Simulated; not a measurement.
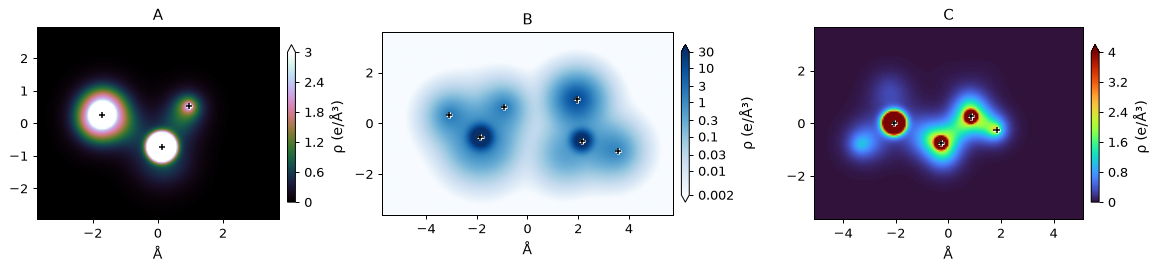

The electron density of 3 systems, each on a plane through atoms (crosses mark nuclei in the plane).

These are results of RKS PBE0-D4/def2-TZVPP, not measurements.

System 1: H4OSi···AsH3, the plane of atoms H6, As7 and H10. The reactant side of a reaction path; geometry: PBE0-D4/def2-TZVP.

```xyz
10

Si   -0.6876    1.4053   -0.7126
O    -1.2511    1.0888    0.8041
H    -1.4347    0.5058   -1.6198
H    -0.9174    2.8257   -1.0952
H     0.7727    1.1319   -0.8214
H     0.0302   -1.5020    0.7820
As    1.0270   -2.1747   -0.1492
H    -0.8897    1.5980    1.5302
H     2.2063   -1.4876    0.5237
H     1.1442   -3.3913    0.7582
```

System 2: ClHSi···CH4, the plane of atoms H4, Si1 and Cl5. The product side of a reaction path; geometry: PBE0-D4/def2-TZVP.

```yaml
atoms:
  - { symbol: Si, position_ang: [-1.0490, 1.7259, 0.0220] }
  - { symbol: C, position_ang: [0.5411, -0.9270, -0.4785] }
  - { symbol: H, position_ang: [0.1521, -0.0906, -1.0763] }
  - { symbol: H, position_ang: [-1.8234, 0.6445, 0.7723] }
  - { symbol: Cl, position_ang: [0.1590, 2.2464, 1.6401] }
  - { symbol: H, position_ang: [1.5608, -1.1170, -0.8114] }
  - { symbol: H, position_ang: [-0.0862, -1.7999, -0.6512] }
  - { symbol: H, position_ang: [0.5457, -0.6823, 0.5830] }
```

System 3: C3H9Al, the plane of atoms C5, C6 and H10. The product side of a reaction path; geometry: PBE0-D4/def2-TZVP.

```yaml
atoms:
  - { symbol: Al, position_ang: [1.0903, -0.8273, 1.4870] }
  - { symbol: H, position_ang: [-1.4731, 0.6543, 0.4816] }
  - { symbol: H, position_ang: [2.5926, -1.1898, 1.8664] }
  - { symbol: H, position_ang: [-0.0906, -1.7253, 2.0659] }
  - { symbol: C, position_ang: [0.6848, 0.7396, 0.3813] }
  - { symbol: C, position_ang: [-0.6913, 0.7334, -0.2823] }
  - { symbol: C, position_ang: [-0.8475, -0.4092, -1.2714] }
  - { symbol: H, position_ang: [1.4708, 0.8585, -0.3760] }
  - { symbol: H, position_ang: [0.7930, 1.6198, 1.0328] }
  - { symbol: H, position_ang: [-0.8727, 1.6825, -0.8004] }
  - { symbol: H, position_ang: [-0.7479, -1.3808, -0.7725] }
  - { symbol: H, position_ang: [-1.8248, -0.3970, -1.7594] }
  - { symbol: H, position_ang: [-0.0835, -0.3587, -2.0529] }
```

**Which map belongs to which system?**

Panel A is system 2, ClHSi···CH4: the plane holds Si, H and Cl. Si–Cl (2.09 Å): ρ at the midpoint is about 0.84 e/Å³. Panel B is system 1, H4OSi···AsH3: the plane holds Si, O, H and As. Si1···As7 (4.01 Å): the density falls to about 0.03 e/Å³ on the way; a weak contact between the two molecules. Panel C is system 3, C3H9Al: the plane holds Al, C and H. C–C (1.53 Å): ρ is about 1.6 e/Å³ halfway.

Time and hardware: 3 timed runs behind this (PBE0-D4/def2-TZVPP; inputs of 8 to 13 atoms) took 2.5 to 2.9 s of wall time each, on 2 to 4 threads of Arm Neoverse V1 or Arm Neoverse V2. Launch command of the longest: `dft run in.yaml --threads 4 --pin off --events-out ev --progress --plain --max-ram 9574MiB`. The hosts were shared, so the times are rough. The program was a development build.
